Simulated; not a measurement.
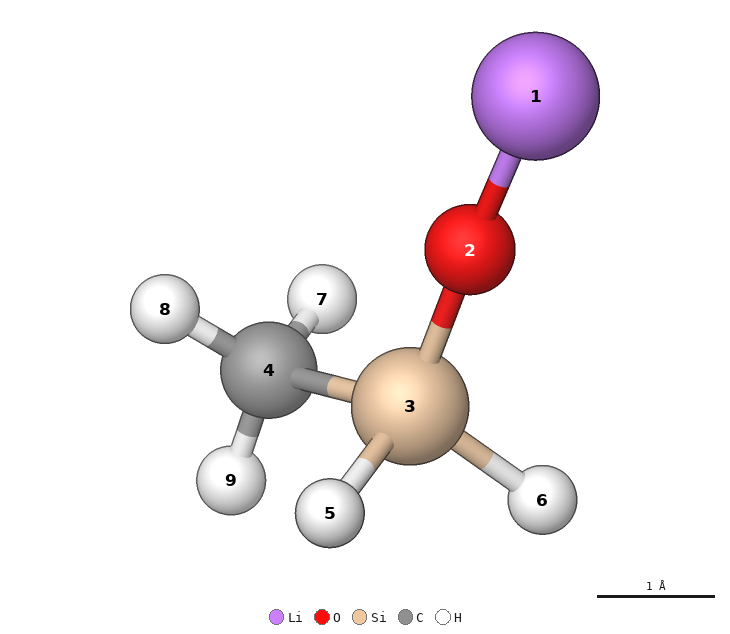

The atoms are numbered. Computed geometry: PBE0-D4/def2-TZVP optimisation. No frequency run is at hand to confirm it as a minimum.

Give the bond lengths.

```
  bond  length (Å)
Li1–O2       1.618
O2–Si3       1.599
Si3–C4       1.877
Si3–H5       1.503
Si3–H6       1.503
 C4–H7       1.094
 C4–H8       1.094
 C4–H9       1.094
```

Cost: the PBE0-D4/def2-TZVP relaxation behind this (9 atoms in its input) took 27 s on 2 threads of Arm Neoverse V2. The host was shared, so the time is rough. The program was a development build.
